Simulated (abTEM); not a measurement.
# High-resolution microscope picture of Ti along [100]

Ti in the hexagonal space group P6₃/mmc, a = 2.937 Å and c = 4.645 Å. Simulated picture (abTEM, multislice) for a parallel beam of 200 keV electrons through 15 Å of crystal, with a spherical aberration of −15 µm and a 35 mrad aperture. Underfocus counts as positive. On the right, the intensity at the marked columns in five pictures at separate settings of the focus.

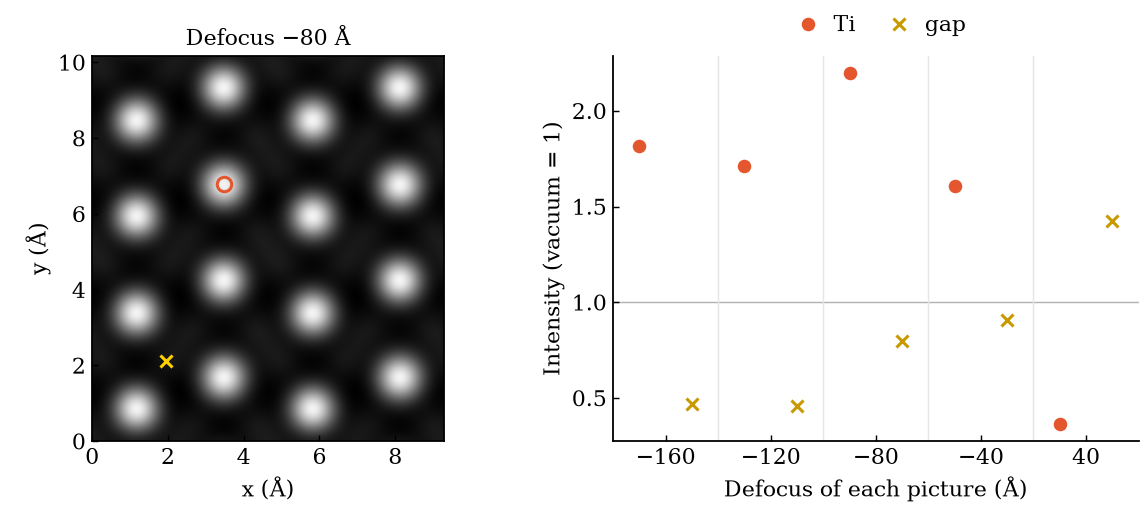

The Ti column is dark at a defocus of 40 Å (0.37 of the vacuum level) and bright at −80 Å (2.20). So a spot's brightness alone doesn't tell whether an atom sits there. In the picture shown, the darkest of these places is the gap between the columns (0.80) and the brightest the Ti column (2.20).

Cost of the run (abTEM, HRTEM image, Ti): 4.7 s of wall time on 1 thread of Arm Neoverse V1, shared host.
